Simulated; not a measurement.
**Simulated STM of Ni(221)**

Wanted: filled- and empty-state images of Ni(221).

Method: plane-wave DFT, PBE-D3(BJ), built-in PAW, in the first sound run; inputs show where later runs differ.

### Step 1. Set-up

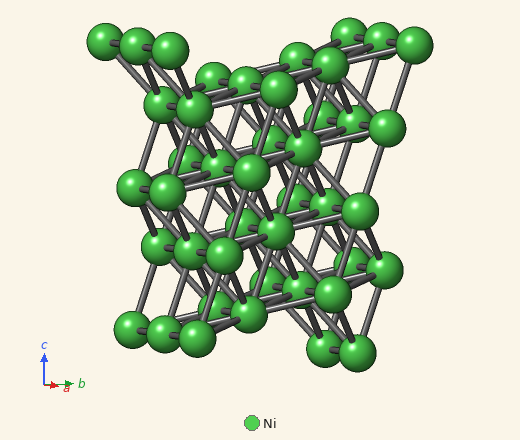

Start, viewed from the side, with the c axis up; nickel green. 2×1×1 cells are drawn. Some periodic images of atoms are drawn too.

The cell holds 16 atoms: 16 Ni. Its edges and angles: a = 2.489 Å, b = 7.467 Å, c = 25.800 Å, α = 90.0°, β = 90.0°, γ = 90.0°. Vacuum lies along c.

### Step 2. Relaxation

The structure is relaxed first, because levels and dipoles at a surface follow the positions of the outer atoms.

input.yaml reads:

```yaml
crystal:
  lattice:
    - [2.48901587, 0.0, 0.0]
    - [0.0, 7.46704761, 0.0]
    - [0.0, 0.0, 25.8]
  atoms:
    - { symbol: Ni, position: [0.5, 0.83333333, 0.3294573643], spin: 0.7 }
    - { symbol: Ni, position: [0.0, 0.11111111, 0.3521963824], spin: 0.7 }
    - { symbol: Ni, position: [0.5, 0.38888889, 0.3749354005], spin: 0.7 }
    - { symbol: Ni, position: [0.0, 0.66666667, 0.3976744186], spin: 0.7 }
    - { symbol: Ni, position: [0.5, 0.94444444, 0.4204134367], spin: 0.7 }
    - { symbol: Ni, position: [0.0, 0.22222222, 0.4431524548], spin: 0.7 }
    - { symbol: Ni, position: [0.5, 0.5, 0.4658914729], spin: 0.7 }
    - { symbol: Ni, position: [0.0, 0.77777778, 0.488630491], spin: 0.7 }
    - { symbol: Ni, position: [0.5, 0.05555556, 0.511369509], spin: 0.7 }
    - { symbol: Ni, position: [0.0, 0.33333333, 0.5341085271], spin: 0.7 }
    - { symbol: Ni, position: [0.5, 0.61111111, 0.5568475452], spin: 0.7 }
    - { symbol: Ni, position: [0.0, 0.88888889, 0.5795865633], spin: 0.7 }
    - { symbol: Ni, position: [0.5, 0.16666667, 0.6023255814], spin: 0.7 }
    - { symbol: Ni, position: [0.0, 0.44444444, 0.6250645995], spin: 0.7 }
    - { symbol: Ni, position: [0.5, 0.72222222, 0.6478036176], spin: 0.7 }
    - { symbol: Ni, position: [0.0, 0.0, 0.6705426357], spin: 0.7 }
magnetization:
  spin_polarized: true
kpoints:
  mp_grid: { grid: [11, 4, 1] }
hamiltonian:
  xc: pbe
  dispersion: d3bj
scf:
  occupations: { method: fermi_dirac, width: 0.1 }
  convergence: { dr2_threshold: 1.0e-08 }
efield:
  axis: 3
  dipole_correction: true
  ramp_position: 0.97
  ramp_width: 0.06
relax:
  f_tol: 0.015
  max_steps: 90
  constraints: [{ sites: [0, 1, 2, 3, 4] }]
output:
  write_potential: true
  write_density: true
  volumetric_format: npy
```

On the command line:

```console
$ dft run input.yaml --threads 4 --pin off --max-ram 12288MiB --backend cpu --events-out ev --progress --plain --runs-dir out
```

Numbers of over 12 decimals in the logs are rounded to 6 here.

What it wrote:

```text
Engine: dft, x86_64-unknown-linux-gnu
Pseudopotentials: kind: paw
Pseudopotential: Ni, paw, valence charge 18, recommended cutoff 420 eV (normal), Ni.paw
Functional definition: PBE
  parameter kappa = 0.804
  parameter beta = 0.066725
  exchange = pbe_x(kappa = kappa, mu = beta*pi^2/3)
  correlation = pbe_c(beta = beta)
Crystal: 16 atoms, lattice volume = 479.508 Å³
Basis set: ecut = 420 eV, 9355 PW (Γ), exchange–correlation on 36×100×360 points (8 copies of the dense FFT grid, shifted against one another)
Bands: 180, of which v1, the nominal top of the filled ones, is band 144 counted from 1 (143 counted from 0)
Symmetry: 2 space group operations
k-points: 18 of 44 (time reversal used)
Non-local potential: Ni, projectors of the file, l = 0: 3, l = 1: 2, l = 2: 3, l = 3: 1
PAW form: soft (Blöchl's): semilocal exchange-correlation on the pseudo side does not see the compensation charge
PAW one-centre angular grid: Ni, 590 points (default); XC on 64 Gauss nodes
Initial density: superposition of atomic densities (neutral atoms: chi_scale 0, normalization atom)
Starting moments: Σ|m| = 11.2 μB on 16 of 16 sites
Initial wavefunctions: pseudopotential atomic-orbital guess
Functional: x = pbe(κ = 0.804, μ = 0.219515), c = pbe(β = 0.066725)
SCF iter   1: F=—  HF=-93421.563138 eV  |F-HF|=—  |Δ(HF+E_count)|=         —  Δρ=2.96e-2 (↑1.35e-2 ↓2.96e-2)  dr2=1.43e1  dr2_m=1.09e0  M=11.951 μB ∫|m|=12.530 μB  β_m=1.00  ethr=3.10e-3  p=0.000 e·Å  D=1.97e-13 V/Å  ΔV_dip=-0.00 eV  dr2_dipole=3.50e-8  V_vac-E_F(+/−)=7.22/7.22 eV  ⟨swp⟩=8.4  Hψ=29933  notcnv=0  defer=428
Mixer restart at iter 1: flushing history
efield: sawtooth ramp at fractional position 0.9700 (set: `efield.ramp_position`, or a place that a band, a saddle search or an elastic batch's reference lends), width 0.0600; the density the first Hamiltonian is built on has a dipole p = 0.000 e·Å; the dipole correction subtracts the counter field D = 1.97e-13 V/Å, which shifts the + side's vacuum level by -0.00 eV against the − side's; the planar-averaged density in the ramp window peaks in size at 2.3e-5 e/Å³
preconditioner: auto → LDOS  [metal: Δε(μ)=0.003 eV  Ē_g=7.188 eV  σ=0.100 eV  W_gap=0.01  n_scr=88 (ndim 8)  ℏωp=21.4 eV  f_vac=0.577  D(μ)=31.74/eV (n_scr^D=350)]
spin=Collinear: LDOS preconditioning applied to the charge; magnetization (m = ρ↑ − ρ↓) channel mixes plain (no charge-response kernel on spin).
SCF iter   2: F=—  HF=-93423.395489 eV  |F-HF|=—  |Δ(HF+E_count)|=    1.83e0  Δρ=1.49e-2 (↑1.49e-2 ↓1.18e-2)  dr2=2.90e0  dr2_m=2.52e-2  M=11.753 μB ∫|m|=12.883 μB  β_m=0.31  ethr=3.10e-3  p=0.000 e·Å  D=3.08e-5 V/Å  ΔV_dip=-0.00 eV  dr2_dipole=1.01e-5  V_vac-E_F(+/−)=6.16/6.17 eV  ⟨swp⟩=2.1  Hψ=10702  notcnv=0  defer=584
density mixer auto → msr1: a metal under ldos (density of states about μ 3.86 of a free-electron gas's, 88 screened modes)
SCF iter   3: F=—  HF=-93428.992651 eV  |F-HF|=—  |Δ(HF+E_count)|=    5.60e0  Δρ=6.21e-3 (↑6.21e-3 ↓5.52e-3)  dr2=6.27e-1  dr2_m=1.46e-2  M=11.729 μB ∫|m|=12.916 μB  β_m=0.46  ethr=1.01e-3  p=-0.000 e·Å  D=-6.46e-5 V/Å  ΔV_dip=0.00 eV  dr2_dipole=3.41e-7  V_vac-E_F(+/−)=5.69/5.69 eV  ⟨swp⟩=2.7  Hψ=10599  notcnv=0  defer=588
SCF iter   4: F=—  HF=-93434.773059 eV  |F-HF|=—  |Δ(HF+E_count)|=    5.78e0  Δρ=6.98e-3 (↑5.07e-3 ↓6.98e-3)  dr2=4.38e-1  dr2_m=1.08e-2  M=11.399 μB ∫|m|=12.849 μB  β_m=0.73  ethr=2.18e-4  p=-0.000 e·Å  D=-9.14e-5 V/Å  ΔV_dip=0.00 eV  dr2_dipole=2.19e-5  V_vac-E_F(+/−)=5.07/5.07 eV  ⟨swp⟩=2.6  Hψ=11658  notcnv=0  defer=601
SCF iter   5: F=—  HF=-93436.469367 eV  |F-HF|=—  |Δ(HF+E_count)|=    1.70e0  Δρ=4.07e-3 (↑2.23e-3 ↓4.07e-3)  dr2=1.31e-1  dr2_m=8.57e-3  M=10.964 μB ∫|m|=12.541 μB  β_m=0.73  ethr=1.52e-4  p=0.000 e·Å  D=1.63e-4 V/Å  ΔV_dip=-0.00 eV  dr2_dipole=2.14e-5  V_vac-E_F(+/−)=4.82/4.82 eV  ⟨swp⟩=2.6  Hψ=12558  notcnv=0  defer=598
SCF iter   6: F=—  HF=-93436.476231 eV  |F-HF|=—  |Δ(HF+E_count)|=         —  Δρ=4.04e-3 (↑1.25e-3 ↓4.04e-3)  dr2=5.51e-2  dr2_m=2.48e-2  M=10.655 μB ∫|m|=12.211 μB  β_m=0.73  ethr=4.56e-5  p=-0.000 e·Å  D=-5.61e-5 V/Å  ΔV_dip=0.00 eV  dr2_dipole=7.69e-7  V_vac-E_F(+/−)=4.82/4.82 eV  ⟨swp⟩=2.1  Hψ=10525  notcnv=0  defer=609
SCF iter   7: F=—  HF=-93436.465502 eV  |F-HF|=—  |Δ(HF+E_count)|=   1.07e-2  Δρ=1.99e-3 (↑9.65e-4 ↓1.99e-3)  dr2=2.36e-2  dr2_m=2.47e-3  M=10.662 μB ∫|m|=12.205 μB  β_m=0.76  ethr=1.91e-5  p=-0.000 e·Å  D=-1.53e-6 V/Å  ΔV_dip=0.00 eV  dr2_dipole=8.07e-6  V_vac-E_F(+/−)=4.77/4.77 eV  ⟨swp⟩=2.0  Hψ=9287  notcnv=0  defer=604
SCF iter   8: F=—  HF=-93436.470744 eV  |F-HF|=—  |Δ(HF+E_count)|=   5.24e-3  Δρ=1.03e-3 (↑6.85e-4 ↓1.03e-3)  dr2=8.83e-3  dr2_m=2.09e-4  M=10.644 μB ∫|m|=12.182 μB  β_m=0.60  ethr=8.19e-6  p=-0.000 e·Å  D=-1.40e-5 V/Å  ΔV_dip=0.00 eV  dr2_dipole=2.58e-5  V_vac-E_F(+/−)=4.75/4.75 eV  ⟨swp⟩=2.0  Hψ=10609  notcnv=0  defer=606
SCF iter   9: F=—  HF=-93436.469008 eV  |F-HF|=—  |Δ(HF+E_count)|=   1.74e-3  Δρ=2.23e-4 (↑1.74e-4 ↓2.23e-4)  dr2=5.59e-4  dr2_m=3.63e-5  M=10.633 μB ∫|m|=12.171 μB  β_m=0.57  ethr=3.07e-6  p=-0.000 e·Å  D=-3.25e-5 V/Å  ΔV_dip=0.00 eV  dr2_dipole=1.31e-6  V_vac-E_F(+/−)=4.74/4.74 eV  ⟨swp⟩=2.8  Hψ=13032  notcnv=0  defer=606
SCF iter  10: F=—  HF=-93436.469077 eV  |F-HF|=—  |Δ(HF+E_count)|=   6.96e-5  Δρ=9.13e-5 (↑5.61e-5 ↓9.13e-5)  dr2=5.04e-5  dr2_m=1.31e-5  M=10.627 μB ∫|m|=12.169 μB  β_m=0.62  ethr=1.94e-7  p=0.000 e·Å  D=1.40e-5 V/Å  ΔV_dip=-0.00 eV  dr2_dipole=1.45e-7  V_vac-E_F(+/−)=4.73/4.73 eV  ⟨swp⟩=2.4  Hψ=10238  notcnv=0  defer=606
SCF iter  11: F=—  HF=-93436.469094 eV  |F-HF|=—  |Δ(HF+E_count)|=   1.67e-5  Δρ=5.49e-5 (↑4.66e-5 ↓5.49e-5)  dr2=2.71e-5  dr2_m=3.04e-6  M=10.626 μB ∫|m|=12.170 μB  β_m=0.59  ethr=1.75e-8  p=-0.000 e·Å  D=-2.39e-5 V/Å  ΔV_dip=0.00 eV  dr2_dipole=5.72e-7  V_vac-E_F(+/−)=4.73/4.73 eV  ⟨swp⟩=2.0  Hψ=10940  notcnv=0  defer=605
SCF iter  12: F=—  HF=-93436.469095 eV  |F-HF|=—  |Δ(HF+E_count)|=   1.24e-6  Δρ=2.87e-5 (↑2.87e-5 ↓2.72e-5)  dr2=8.28e-6  dr2_m=1.19e-6  M=10.626 μB ∫|m|=12.171 μB  β_m=0.51  ethr=9.42e-9  p=0.000 e·Å  D=9.33e-6 V/Å  ΔV_dip=-0.00 eV  dr2_dipole=1.10e-6  V_vac-E_F(+/−)=4.73/4.73 eV  ⟨swp⟩=2.3  Hψ=11803  notcnv=0  defer=605
SCF iter  13: F=—  HF=-93436.469095 eV  |F-HF|=—  |Δ(HF+E_count)|=   4.64e-7  Δρ=1.15e-5 (↑1.05e-5 ↓1.15e-5)  dr2=5.10e-7  dr2_m=3.59e-7  M=10.627 μB ∫|m|=12.172 μB  β_m=0.65  ethr=2.87e-9  p=0.000 e·Å  D=4.72e-8 V/Å  ΔV_dip=-0.00 eV  dr2_dipole=4.71e-8  V_vac-E_F(+/−)=4.73/4.73 eV  ⟨swp⟩=2.1  Hψ=9580  notcnv=0  defer=605
[...]
SCF iter   9: F=—  HF=-93436.564258 eV  |F-HF|=—  |Δ(HF+E_count)|=   2.24e-9  Δρ=3.48e-6 (↑2.32e-6 ↓3.48e-6)  dr2=1.75e-7  dr2_m=2.04e-8  M=10.582 μB ∫|m|=12.090 μB  β_m=0.57  ethr=2.70e-10  p=-0.002 e·Å  D=-8.58e-4 V/Å  ΔV_dip=0.02 eV  dr2_dipole=4.45e-8  V_vac-E_F(+/−)=4.75/4.72 eV  ⟨swp⟩=2.0  Hψ=9276  notcnv=0  defer=619
SCF iter  10: F=—  HF=-93436.564258 eV  |F-HF|=—  |Δ(HF+E_count)|=   4.40e-8  Δρ=2.35e-6 (↑2.35e-6 ↓1.93e-6)  dr2=4.87e-8  dr2_m=4.69e-9  M=10.582 μB ∫|m|=12.090 μB  β_m=0.49  ethr=6.07e-11  p=-0.002 e·Å  D=-8.56e-4 V/Å  ΔV_dip=0.02 eV  dr2_dipole=2.63e-9  V_vac-E_F(+/−)=4.75/4.72 eV  ⟨swp⟩=2.1  Hψ=9527  notcnv=0  defer=619
SCF iter  11: F=—  HF=-93436.564258 eV  |F-HF|=—  |Δ(HF+E_count)|=   7.58e-9  Δρ=7.85e-7 (↑7.85e-7 ↓5.41e-7)  dr2=3.26e-9  dr2_m=1.06e-9  M=10.582 μB ∫|m|=12.090 μB  β_m=0.46  ethr=1.69e-11  p=-0.002 e·Å  D=-8.57e-4 V/Å  ΔV_dip=0.02 eV  dr2_dipole=1.87e-10  V_vac-E_F(+/−)=4.75/4.72 eV  ⟨swp⟩=2.1  Hψ=10356  notcnv=0  defer=619
SCF iter  12: F=—  HF=-93436.564258 eV  |F-HF|=—  |Δ(HF+E_count)|=   5.40e-9  Δρ=5.47e-7 (↑5.47e-7 ↓3.58e-7)  dr2=1.25e-9  dr2_m=7.90e-10  M=10.582 μB ∫|m|=12.090 μB  β_m=0.73  ethr=1.13e-12  p=-0.002 e·Å  D=-8.57e-4 V/Å  ΔV_dip=0.02 eV  dr2_dipole=1.13e-11  V_vac-E_F(+/−)=4.75/4.72 eV  ⟨swp⟩=3.3  Hψ=12669  notcnv=0  defer=619
SCF iter  13: F=—  HF=-93436.564258 eV  |F-HF|=—  |Δ(HF+E_count)|=   9.31e-9  Δρ=4.91e-7 (↑3.66e-7 ↓4.91e-7)  dr2=1.40e-9  dr2_m=4.14e-10  M=10.582 μB ∫|m|=12.090 μB  β_m=0.76  ethr=1.00e-12  p=-0.002 e·Å  D=-8.58e-4 V/Å  ΔV_dip=0.02 eV  dr2_dipole=1.50e-10  V_vac-E_F(+/−)=4.75/4.72 eV  ⟨swp⟩=2.0  Hψ=9456  notcnv=0  defer=619
SCF iter  14: F=-93436.564258 eV  HF=-93436.564259 eV  |F-HF|=7.33e-9  |Δ(HF+E_count)|=   5.20e-9  Δρ=7.24e-7 (↑3.43e-7 ↓7.24e-7)  dr2=6.78e-9  dr2_m=2.65e-10  M=10.582 μB ∫|m|=12.090 μB  ethr=1.00e-12  p=-0.002 e·Å  D=-8.59e-4 V/Å  ΔV_dip=0.02 eV  dr2_dipole=1.26e-9  V_vac-E_F(+/−)=4.75/4.72 eV  ⟨swp⟩=6.0  Hψ=41554  notcnv=0
SCF 4 converged in 14 iterations: F = -93436.564258 eV  dr2 = 6.78e-9
relax step   4: F+E_penalty+E_count = -93436.56425849 eV  Δ(F+E_penalty+E_count) = -6.163e-4 eV  max|allowed force component| = 1.427e-2 eV/Å  Δτ_max = 0.0157 Å  (14 SCF iters, accepted)
NSCF: frozen V_eff on 18 k-points
the band table was solved once a step of the walk had ended and its energy, with any forces and stress, was formed, with the checks that follow a solve (30346 applications of the Hamiltonian). They found nothing against the state; the energy, forces and stress were not computed again (output.eigenvalues in the input reference)
WARN: The output density's exchange-correlation potential varies sharply where the density is thin. Do not read a vacuum level from v_tot or v_xc, or from such a field of the output density. On a cell that repeats whose density bears no net charge and no dipole along the vacuum's axis use v_es (v_loc + v_h of the components); under efield.dipole_correction with no amplitude use v_es + v_field, which holds any externa [...]
SCF converged after 14 iterations
Magnetization: 10.5821 μB (149.2910 up, 138.7090 down)
Absolute magnetization: 12.1021 μB (∫|ρ↑−ρ↓|, with the PAW one-centre terms)
Spin contamination: 0.1468 ħ² per cell (⟨S²⟩ above its minimum at these occupations)
Per-site moments (μB) at R_I (Å): [(0.775581, 1.026719), (0.736770, 1.017916), (0.727838, 1.014614), (0.647748, 1.014491), (0.706390, 1.004653), (0.689138, 1.013137), (0.662776, 1.008709), (0.661985, 1.001025), (0.667773, 1.004653), (0.660085, 1.013137), (0.690764, 1.006453), (0.706160, 0.976059), (0.646382, 0.998789), (0.726598, 1.013960), (0.729626, 1.006453), (0.765299, 0.976059)]
Free energy (F): -93436.564258 eV
Harris-Foulkes:  -93436.564259 eV  (|F-HF|=7.33e-9)
Internal energy: -93435.650423 eV  (E = F + TS)
E sigma→0 (E₀):  -93436.107341 eV
Entropy (-TS):   -0.913836 eV (-57.115 meV/atom)
Fermi energy:    3.627677 eV
Dipole field:    D = -0.000890 V/Å  (p = -0.002358 e·Å, saw-weighted, corrected)
Work function:   Φ+ = 4.7464 eV   Φ− = 4.7234 eV
Levels:          The Fermi level and band energies are counted from a zero that moves with the ramp; work functions are not
--- Per-component energies (eV) ---
  E_band       = -8704.906569
  E_kinetic    = 4508.630686
  E_local      = -772198.463930  (includes V_loc(G=0)·N_el)
  E_nonlocal   = 10189.772583
  E_hartree    = 379481.584288
  E_xc         = -1347.140481
  E_vxc        = -1736.192303  (∫ρ·V_xc dr)
  E_paw        = -26091.173031  (= ΣΔE_a)
  E_vpaw       = -8431.818359  (= ΣTr[D̂ρ^β])
  E_aug_tail   = 0.008719  (compensation charges beyond the density's cutoff)
  E_efield     = 0.000001  (sawtooth field / dipole correction)
  E_vefield    = -0.013506  (∫n·V_field dr)
  E_ewald      = 312026.838407
  E_disp       = -5.707665  (pairwise vdW)
  E_smearing   = -0.913836  (= −TS)
  E_closure    = -0.000000  (closes the sum)
  Σ components = -93436.564258   (vs F -93436.564258, Δ=0.00e0)
--- Forces (eV/Å), atoms counted from 1 ---
  atom   1  Ni     0.00000000     0.15971118     0.75438346
  atom   2  Ni     0.00000000    -0.14429183     0.08665975
  atom   3  Ni     0.00000000     0.03405797    -0.07026181
  atom   4  Ni     0.00000000    -0.03372481    -0.46429097
  atom   5  Ni     0.00000000    -0.01668721    -0.31031401
  atom   6  Ni     0.00000000     0.00101524     0.00024613
  atom   7  Ni     0.00000000    -0.00094399    -0.00088322
  atom   8  Ni     0.00000000     0.00027384     0.00049166
  atom   9  Ni     0.00000000     0.00007666     0.00119620
  atom  10  Ni     0.00000000     0.00092707     0.00265364
  atom  11  Ni     0.00000000    -0.00265738     0.00112587
  atom  12  Ni     0.00000000     0.00489579     0.01137755
  atom  13  Ni     0.00000000     0.00020780     0.00477158
  atom  14  Ni     0.00000000     0.00491126    -0.00216842
  atom  15  Ni     0.00000000     0.00312495    -0.00069883
  atom  16  Ni     0.00000000    -0.01089253    -0.01426743
  max |Σ_I F_I| component: 2.11e-5 eV/Å
--- Band table (eV; the first three rows and the last of 36) ---
  k-point 0 ↑: bands = [... 140 lower, 2.7960, 2.8656, 2.8717, 2.9185, 2.9429, 2.9783, 3.0085, 3.0161, ... 32 higher]
  k-point 1 ↑: bands = [... 140 lower, 2.8357, 2.8742, 2.8886, 2.9075, 2.9378, 2.9594, 2.9879, 3.0141, ... 32 higher]
  k-point 2 ↑: bands = [... 140 lower, 2.8740, 2.9181, 2.9626, 2.9899, 3.0026, 3.0094, 3.0340, 3.0694, ... 32 higher]
  k-point 17 ↓: bands = [... 140 lower, 3.9395, 3.9761, 3.9841, 4.0044, 4.4140, 4.4308, 4.7986, 4.8710, ... 32 higher]
--- Relaxed structure (4 steps of the walk, 4 accepted, 0 SCFs on fresh bases) ---
  F+E_penalty+E_count = -93436.56425849 eV   max|allowed force component| = 1.427e-2 eV/Å
  atoms:
    - { symbol: Ni, position: [0.5, 0.833333, 0.3294573643] }
    - { symbol: Ni, position: [0.0, 0.111111, 0.352196] }
    - { symbol: Ni, position: [0.5, 0.38888889, 0.3749354005] }
    - { symbol: Ni, position: [0.0, 0.666667, 0.397674] }
    - { symbol: Ni, position: [0.5, 0.944444, 0.4204134367] }
    - { symbol: Ni, position: [0.0, 0.224596, 0.442026] }
    - { symbol: Ni, position: [0.5, 0.501615, 0.464593] }
    - { symbol: Ni, position: [0.0, 0.778368, 0.487589] }
    - { symbol: Ni, position: [0.5, 0.057101, 0.509004] }
    - { symbol: Ni, position: [0.0, 0.332643, 0.531941] }
    - { symbol: Ni, position: [0.5, 0.609186, 0.554115] }
    - { symbol: Ni, position: [0.0, 0.890402, 0.575882] }
    - { symbol: Ni, position: [0.5, 0.171658, 0.600188] }
    - { symbol: Ni, position: [0.0, 0.445410, 0.621939] }
    - { symbol: Ni, position: [0.5, 0.721499, 0.642922] }
    - { symbol: Ni, position: [0.0, -0.00475047, 0.662430] }
```

It took 13 min on 4 threads of AMD EPYC 7R13 (Zen 3), shared host; peak memory 3.3 GiB.

The steps of the relaxation:

```csv
step,energy less that of the first step (eV),largest force component (eV/Å)
1,0.0000,0.7638
2,-0.0621,0.4601
3,-0.0945,0.0694
4,-0.0952,0.0143
```

The run keeps the 2 symmetry operations that it works with, so distortions that break them were not tested.

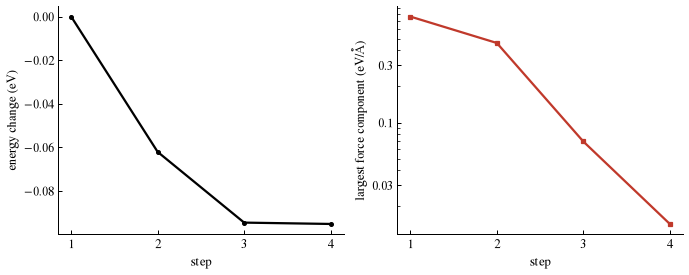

Energy and largest force along the relaxation.

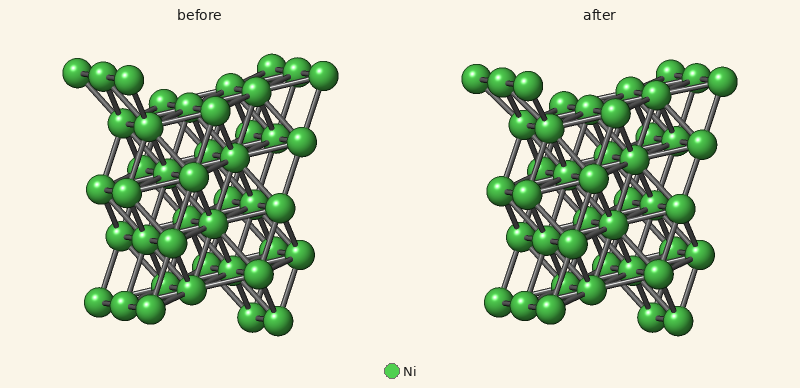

The structure before and after the relaxation, drawn at the same scale.

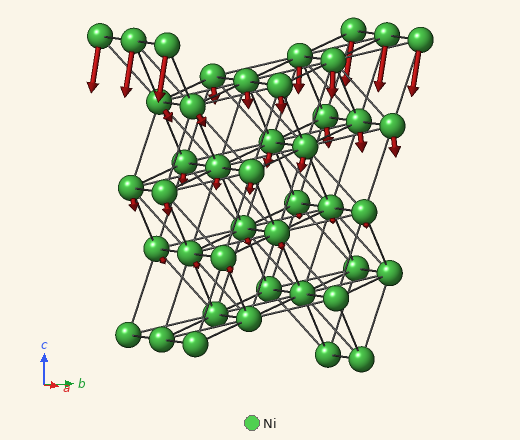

Displacements in the relaxation, exaggerated; the longest in the cell stands for 0.21 Å. 2×1×1 cells are drawn. Some periodic images of atoms are drawn too.

The atoms that moved most (Å):

```csv
atom,dx,dy,dz,length
Ni16,0.000,-0.035,-0.209,0.212
Ni15,0.000,-0.005,-0.126,0.126
Ni12,0.000,0.011,-0.096,0.096
Ni14,0.000,0.007,-0.081,0.081
Ni11,0.000,-0.014,-0.071,0.072
Ni13,0.000,0.037,-0.055,0.067
Ni9,0.000,0.012,-0.061,0.062
Ni10,0.000,-0.005,-0.056,0.056
```

This step gave:

```
energy at zero smearing        : -93436.1073 eV
total moment                   : 10.58 μB
work function, upper face      : 4.746 eV
work function, lower face      : 4.723 eV
dipole along the normal        : -0.002358 e·Å
step between the vacuum levels : 0.02297 eV
```

Site moment by atom:

```csv
atom,site moment (μB)
Ni1,0.776
Ni2,0.737
Ni3,0.728
Ni4,0.648
Ni5,0.706
Ni6,0.689
Ni7,0.663
Ni8,0.662
Ni9,0.668
Ni10,0.660
Ni11,0.691
Ni12,0.706
Ni13,0.646
Ni14,0.727
Ni15,0.730
Ni16,0.765
```

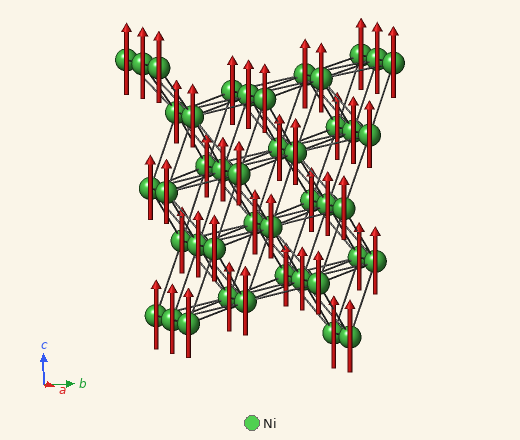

Site moment as arrows, the longest 0.776 μB. Up and down stand for the sign. Arrows give size and sign along the axis of quantisation, drawn up and down the page. 2×1×1 cells are drawn. Some periodic images of atoms are drawn too.

The relaxation took 4 steps and lowered the energy by 0.095 eV; the largest force on the free atoms ends at 0.014 eV/Å.

The work function of the upper face is 4.75 eV.

[end of part 1 of 3]

[Logs are printed without paths, hosts, clocks, repeated set-up lines and the standing remarks that a program may print on its own settings, such as how far it seeks lower states.]

[Hosts, paths, dates, database ids (printed as entryN), source tags and the programs' standing remarks are cut or masked in the printed files.]
